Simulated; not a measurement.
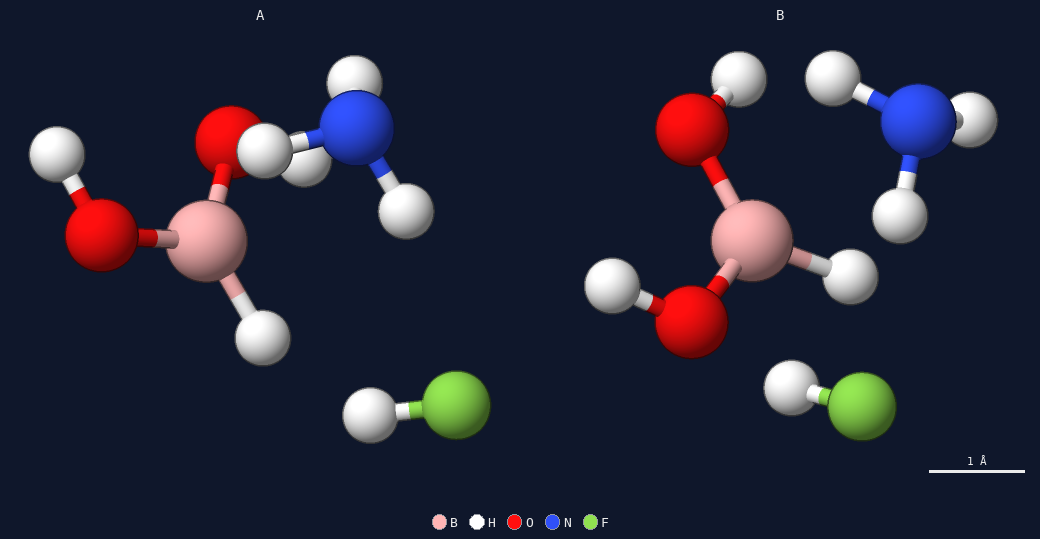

Two geometries of BNH7O2F, drawn at one scale. One is the start of a relaxation, the other its converged end. Style: ball-and-stick. Shown from a free direction.

Method: RKS PBE/def2-SVP. Settings: no spin polarisation; force threshold 0.03 eV/Å; at most 50 steps.

Question: Which geometry has the lower energy?

Answer: Structure B is the relaxed one. The run was meant to prepare an end point of a later path (reaction) calculation, from a guessed geometry; whether the relaxed structure still is that end point isn't judged here. The largest moves after the best rigid fit, 1.45 Å, are those of F and H atoms. By element the largest moves are F 1.45 Å, H 1.45 Å, O 1.19 Å, N 0.45 Å, B 0.41 Å. Near-neighbour distances that change, for instance: F–H 0.918 → 0.957 Å, B–H 1.181 → 1.212 Å, B–O 1.366 → 1.384 Å, B–O 1.376 → 1.365 Å. Over 31 accepted moves (33 points after the start) the energy falls by 8.27 kcal/mol. Largest force component: 1 eV/Å at the start, 0.013 eV/Å at the end. The line search rejected the trial steps at points 3, 27 of the run, counted from 0. Cost: 70 s on 2 threads of Arm Neoverse V1, with other jobs on the host, peak memory 0.15 GiB.
